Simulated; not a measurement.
Geometry relaxation, with input and output: GdSi (part 1 of 3)

System: GdSi (4 atoms in the cell).
Method: DFT PBE+U, scalar-relativistic, plane waves, PAW, Ueff = 6 eV on Gd f, spin-polarised.

The structure was built on a prototype by a generator; it need not be a known phase. Figures and captions count atoms from 1; the log counts them from 0 in places.

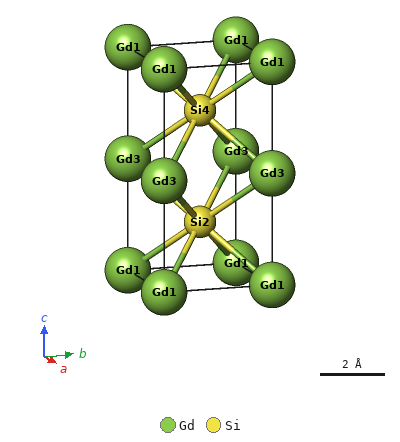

Fig. 1: The input geometry (ball-and-stick view of the cell of the calculation, seen slightly off an axis; atoms are numbered from 1 in the order of the input). An atom can appear more than once, as a periodic image. Near neighbours in the periodic cell (some may lie outside the picture): Gd has 8 Si at 3.09 Å; Si has 8 Gd at 3.09 Å.

## Input
```yaml
crystal:
  lattice:
    - [3.5693646405, 0.0, 0.0]
    - [0.0, 3.5693646405, 0.0]
    - [0.0, 0.0, 7.138729281]
  atoms:
    - { symbol: Gd, position: [0.0, 0.0, 0.0], spin: 7.93 }
    - { symbol: Si, position: [0.5, 0.5, 0.25] }
    - { symbol: Gd, position: [0.0, 0.0, 0.5], spin: -7.93 }
    - { symbol: Si, position: [0.5, 0.5, 0.75] }
basis:
  ecutwfc: 420
  ecutrho_ratio: 4
kpoints:
  mp_grid: { grid: [8, 8, 4] }
hamiltonian:
  xc: pbe
  hubbard: { sites: [{ species: Gd, l: f, u_eff: 6.0 }] }
scf:
  occupations: { method: gaussian, width: 0.05 }
  lower_state_search: "off"
output:
  forces: true
  stress: true
  eigenvalues: true
  populations: true
magnetization:
  spin_polarized: true
relax:
  f_tol: 0.01
  max_steps: 40
  cell: { stress_tol: 0.1, fix: [volume] }
checkpoint:
  read: start.run
  write: ck
  compress: false
  write_wavefunctions: false
  write_every: 100000
```

Command:
```bash
dft run input.yaml --threads 2 --pin off --max-ram 2662MiB --backend cpu --events-out ev --progress --plain --runs-dir out
```

## Log
```
Warning: checkpoint.read: spin seed differs: saved 062105b067e6…, current a9825c5d7b33…; the loaded state replaces the seed-built initial guess (but the starting_ns of a DFT+U solve that opens without the state's occupation matrices), so the run may converge into the producing seed's basin, or, where the symmetry group that follows from this deck's starting moments and starting_ns does not hold the saved magnetisation, lose that magnetisation at its first build. Where atoms have moved since the state was saved, this difference can also decide whether moments are moved with them. A self-consistent run of this deck without the state starts from its starting moments and, under a DFT+U term, its starting_ns
Gd: projections on atomic orbitals take those of the free atom [Kr 4d10] 4f7 5s2 5p6 5d1 6s2, of charge +0.00 (hamiltonian.pseudopotentials.projection_atoms); the dataset's partial waves leave at most 2.5e-4 of an orbital's norm unspanned inside its sphere
Si: projections on atomic orbitals take those of the free atom [Ne] 3s2 3p2, of charge +0.00 (hamiltonian.pseudopotentials.projection_atoms); the dataset's partial waves leave at most 6.1e-8 of an orbital's norm unspanned inside its sphere
Engine: dft, aarch64-unknown-linux-gnu
Pseudopotentials: kind: paw
Pseudopotential: Gd, paw, valence charge 18, recommended cutoff 420 eV (normal), Gd.paw
Pseudopotential: Si, paw, valence charge 4, recommended cutoff 420 eV (normal), Si.paw
Functional definition: PBE
  parameter kappa = 0.804
  parameter beta = 0.06672455060314922
  exchange = pbe_x(kappa = kappa, mu = beta*pi^2/3)
  correlation = pbe_c(beta = beta)
Crystal: 4 atoms, lattice volume = 90.950 Å³
Basis set: ecut = 420 eV, 1779 PW (Γ), exchange–correlation on 48×48×96 points (8 copies of the dense FFT grid, shifted against one another)
Bands: 36, of which v1, the nominal top of the filled ones, is band 22 counted from 1 (21 counted from 0)
Symmetry: 16 space group operations
Space group: P4/mmm (ITA 123), of the structure as read, at distance tolerance 4.5e-5 Å
Magnetic group: BNS 123.348 (UNI 1008), of the structure as read, at distance tolerance 4.5e-5 Å
k-points: 45 of 256
Non-local potential: Gd, projectors of the file, l = 0: 3, l = 1: 2, l = 2: 2, l = 3: 3
Non-local potential: Si, projectors of the file, l = 0: 2, l = 1: 2, l = 2: 2
PAW form: soft (Blöchl's): semilocal exchange-correlation on the pseudo side does not see the compensation charge
PAW one-centre angular grid: Gd, 590 points (default); XC on 64 Gauss nodes
PAW one-centre angular grid: Si, 110 points (default); XC on 64 Gauss nodes
Initial density: read from a saved state, or passed on in memory by an earlier SCF of this step, an earlier step, the calling program or the single point that the run made first
Starting moments: Σ|m| = 15.86 μB on 2 of 4 sites; this step starts from the density that it was given
Initial wavefunctions: pseudopotential atomic-orbital guess
Functional: x = pbe(κ = 0.804, μ = 0.2195149727645171), c = pbe(β = 0.06672455060314922)
the translation (0, 0, 0.5) carries every atom to within crystal.symmetry.tolerance of an atom of its element with the starting moment reversed, but both spin channels are solved: the run starts from a saved state that isn't shown to keep it, or this solve from the single point that its walk made first
iter 1 solved again at ethr=5.45e-9 eV; its pass at ethr=3.10e-3 eV (dr2=2.40e-6 eV) is discarded
SCF iter   1: F=—  HF=-19937.432565 eV  |F-HF|=—  |Δ(HF+E_count)|=         —  Δρ=1.23e-6 (↑1.23e-6 ↓9.47e-7)  dr2=8.43e-10  dr2_m=9.25e-10  M=0.000 μB ∫|m|=15.037 μB  β_m=0.30  ethr=5.45e-9  ⟨swp⟩=4.3  Hψ=25334  notcnv=0
preconditioner: auto → none  [insulator: Δε(μ)=0.065 eV  Ē_g=13.263 eV  σ=0.050 eV  W_gap=0.63  n_scr=16 (ndim 8)  ℏωp=24.6 eV  f_vac=0.000  D(μ)=2.80/eV (n_scr^D=16)  ε∞_Penn≈4.4]
SCF iter   2: F=-19937.432566 eV  HF=-19937.432566 eV  |F-HF|=1.23e-9  |Δ(HF+E_count)|=   1.09e-6  Δρ=1.01e-6 (↑8.01e-7 ↓1.01e-6)  dr2=1.21e-9  dr2_m=6.41e-10  M=-0.000 μB ∫|m|=15.037 μB  ethr=1.92e-12  ⟨swp⟩=7.3  Hψ=13280  notcnv=0
SCF 1 converged in 2 iterations: F = -19937.432566 eV  dr2 = 1.21e-9
  greatest PAW one-centre occupation: 0.999 electrons in one spin orbital (limit 2), on the Gd atom at site 2 (counted from 0), in its partial waves of l = 0
relax step   1: F+E_penalty+E_count = -19937.43256614 eV  Δ(F+E_penalty+E_count) = +0.000e0 eV  max|allowed force component| = 2.296e-5 eV/Å  Δτ_max = 0.0000 Å  P = +0.169 GPa  Ω = 90.950 Å³  fix = [volume]  reactions: volume +0.169 GPa  (2 SCF iters, dr2 threshold 1.00e-7 eV, accepted)
Basis set: ecut = 420 eV, 1763 PW (Γ), exchange–correlation on 48×48×96 points (8 copies of the dense FFT grid, shifted against one another)
Initial density: handed on by an earlier stage of this run
Initial wavefunctions: those handed on with the density
the translation (0, 0, 0.5) carries every atom to within crystal.symmetry.tolerance of an atom of its element with the starting moment reversed, but both spin channels are solved: the run starts from a saved state that isn't shown to keep it, or this solve from the single point that its walk made first
iter 1 solved again at ethr=1.97e-6 eV; its pass at ethr=3.10e-3 eV (dr2=8.65e-4 eV) is discarded
SCF iter   1: F=—  HF=-19937.436613 eV  |F-HF|=—  |Δ(HF+E_count)|=         —  Δρ=1.48e-3 (↑1.48e-3 ↓1.48e-3)  dr2=9.25e-4  dr2_m=1.61e-3  M=-0.000 μB ∫|m|=15.030 μB  β_m=0.30  ethr=1.97e-6  ⟨swp⟩=2.8  Hψ=16184  notcnv=0
preconditioner: auto → Kerker (q_TF=auto, 2.417 Å⁻¹)  [metal: Δε(μ)=0.010 eV  Ē_g=13.263 eV  σ=0.050 eV  W_gap=0.11  n_scr=16 (ndim 8)  ℏωp=24.6 eV  f_vac=0.000  D(μ)=3.66/eV (n_scr^D=38)]
spin=Collinear: Kerker preconditioning applied to the charge; magnetization (m = ρ↑ − ρ↓) channel mixes plain (no charge-response kernel on spin).
SCF iter   2: F=—  HF=-19937.436989 eV  |F-HF|=—  |Δ(HF+E_count)|=   3.75e-4  Δρ=1.09e-3 (↑1.09e-3 ↓1.09e-3)  dr2=5.65e-4  dr2_m=8.51e-4  M=-0.000 μB ∫|m|=15.031 μB  β_m=0.65  ethr=1.97e-6  ⟨swp⟩=1.0  Hψ=3240  notcnv=0
SCF iter   3: F=—  HF=-19937.437421 eV  |F-HF|=—  |Δ(HF+E_count)|=   4.33e-4  Δρ=6.12e-5 (↑6.12e-5 ↓6.12e-5)  dr2=9.78e-6  dr2_m=1.18e-6  M=-0.000 μB ∫|m|=15.035 μB  β_m=0.82  ethr=1.28e-6  ⟨swp⟩=2.0  Hψ=5222  notcnv=0
SCF iter   4: F=—  HF=-19937.437424 eV  |F-HF|=—  |Δ(HF+E_count)|=   3.11e-6  Δρ=1.78e-5 (↑1.78e-5 ↓1.77e-5)  dr2=8.03e-7  dr2_m=1.18e-7  M=-0.000 μB ∫|m|=15.036 μB  β_m=0.91  ethr=2.22e-8  ⟨swp⟩=2.1  Hψ=4226  notcnv=0
SCF iter   5: F=-19937.437425 eV  HF=-19937.437425 eV  |F-HF|=1.08e-8  |Δ(HF+E_count)|=   4.17e-7  Δρ=3.98e-6 (↑3.98e-6 ↓3.81e-6)  dr2=2.14e-8  dr2_m=6.99e-9  M=-0.000 μB ∫|m|=15.036 μB  ethr=9.09e-10  ⟨swp⟩=8.2  Hψ=17298  notcnv=0
SCF 2 converged in 5 iterations: F = -19937.437425 eV  dr2 = 2.14e-8
relax step   2: F+E_penalty+E_count = -19937.43742462 eV  Δ(F+E_penalty+E_count) = -4.858e-3 eV  max|allowed force component| = 1.874e-5 eV/Å  Δτ_max = 0.0000 Å  P = +0.157 GPa  Ω = 90.950 Å³  energy of the carried Pulay correction = +1.697e-6 eV  fix = [volume]  reactions: volume +0.157 GPa  (5 SCF iters, dr2 threshold 4.00e-7 eV, accepted)
Basis set: ecut = 420 eV, 1775 PW (Γ), exchange–correlation on 48×48×96 points (8 copies of the dense FFT grid, shifted against one another)
the translation (0, 0, 0.5) carries every atom to within crystal.symmetry.tolerance of an atom of its element with the starting moment reversed, but both spin channels are solved: the run starts from a saved state that isn't shown to keep it, or this solve from the single point that its walk made first
iter 1 solved again at ethr=1.77e-5 eV; its pass at ethr=3.10e-3 eV (dr2=7.80e-3 eV) is discarded
SCF iter   1: F=—  HF=-19937.460184 eV  |F-HF|=—  |Δ(HF+E_count)|=         —  Δρ=4.43e-3 (↑4.43e-3 ↓4.43e-3)  dr2=7.90e-3  dr2_m=1.50e-2  M=-0.000 μB ∫|m|=15.002 μB  β_m=0.30  ethr=1.77e-5  ⟨swp⟩=2.9  Hψ=20442  notcnv=0
preconditioner: auto → Kerker (q_TF=auto, 2.417 Å⁻¹)  [metal: Δε(μ)=0.021 eV  Ē_g=13.271 eV  σ=0.050 eV  W_gap=0.24  n_scr=16 (ndim 8)  ℏωp=24.6 eV  f_vac=0.000  D(μ)=4.27/eV (n_scr^D=38)]
spin=Collinear: Kerker preconditioning applied to the charge; magnetization (m = ρ↑ − ρ↓) channel mixes plain (no charge-response kernel on spin).
SCF iter   2: F=—  HF=-19937.463303 eV  |F-HF|=—  |Δ(HF+E_count)|=   3.12e-3  Δρ=3.20e-3 (↑3.20e-3 ↓3.20e-3)  dr2=4.75e-3  dr2_m=7.74e-3  M=-0.000 μB ∫|m|=15.004 μB  β_m=0.65  ethr=1.77e-5  ⟨swp⟩=1.0  Hψ=3240  notcnv=0
SCF iter   3: F=—  HF=-19937.466872 eV  |F-HF|=—  |Δ(HF+E_count)|=   3.57e-3  Δρ=1.40e-4 (↑1.40e-4 ↓1.40e-4)  dr2=5.38e-5  dr2_m=7.78e-6  M=-0.000 μB ∫|m|=15.011 μB  β_m=0.82  ethr=1.08e-5  ⟨swp⟩=2.0  Hψ=5266  notcnv=0
SCF iter   4: F=—  HF=-19937.466884 eV  |F-HF|=—  |Δ(HF+E_count)|=   1.12e-5  Δρ=5.44e-5 (↑5.44e-5 ↓5.44e-5)  dr2=3.71e-6  dr2_m=1.84e-6  M=0.000 μB ∫|m|=15.014 μB  β_m=0.89  ethr=1.22e-7  ⟨swp⟩=2.1  Hψ=5128  notcnv=0
SCF iter   5: F=—  HF=-19937.466887 eV  |F-HF|=—  |Δ(HF+E_count)|=   3.82e-6  Δρ=1.39e-5 (↑1.39e-5 ↓1.38e-5)  dr2=4.19e-7  dr2_m=9.42e-8  M=-0.000 μB ∫|m|=15.015 μB  β_m=0.95  ethr=9.09e-10  ⟨swp⟩=10.6  Hψ=21119  notcnv=0
iter 6 did not close the SCF: its close was put off until two iterations running show no level that it waits for move by more than its bar (scf_convergence_deferred on its scf_iter line)
SCF iter   6: F=-19937.466888 eV  HF=-19937.466888 eV  |F-HF|=1.48e-7  |Δ(HF+E_count)|=   6.40e-7  Δρ=5.85e-6 (↑5.85e-6 ↓5.19e-6)  dr2=7.19e-8  dr2_m=1.23e-8  M=0.000 μB ∫|m|=15.016 μB  β_m=0.75  ethr=9.09e-10  ⟨swp⟩=7.3  Hψ=15516  notcnv=0
SCF iter   7: F=-19937.466888 eV  HF=-19937.466888 eV  |F-HF|=1.71e-8  |Δ(HF+E_count)|=   3.83e-8  Δρ=2.71e-6 (↑2.71e-6 ↓2.71e-6)  dr2=5.17e-9  dr2_m=4.49e-9  M=-0.000 μB ∫|m|=15.016 μB  ethr=1.63e-10  ⟨swp⟩=4.0  Hψ=13901  notcnv=0
SCF 3 converged in 7 iterations: F = -19937.466888 eV  dr2 = 5.17e-9
relax step   3: F+E_penalty+E_count = -19937.46688800 eV  Δ(F+E_penalty+E_count) = -2.946e-2 eV  max|allowed force component| = 3.069e-6 eV/Å  Δτ_max = 0.0000 Å  P = -0.035 GPa  Ω = 90.950 Å³  energy of the carried Pulay correction = +6.839e-6 eV  fix = [volume]  reactions: volume -0.035 GPa  (7 SCF iters, dr2 threshold 4.00e-7 eV, accepted)
the translation (0, 0, 0.5) carries every atom to within crystal.symmetry.tolerance of an atom of its element with the starting moment reversed, but both spin channels are solved: the run starts from a saved state that isn't shown to keep it, or this solve from the single point that its walk made first
iter 1 solved again at ethr=1.20e-4 eV; its pass at ethr=3.10e-3 eV (dr2=5.26e-2 eV) is discarded
```

The PBE+U fixed-volume relaxation behind this (4 atoms in its input) took 72 s (wall time) on 2 threads of Arm Neoverse V2, with a peak memory of 0.64 GiB. The host was shared, so the time is rough. The program was a development build.
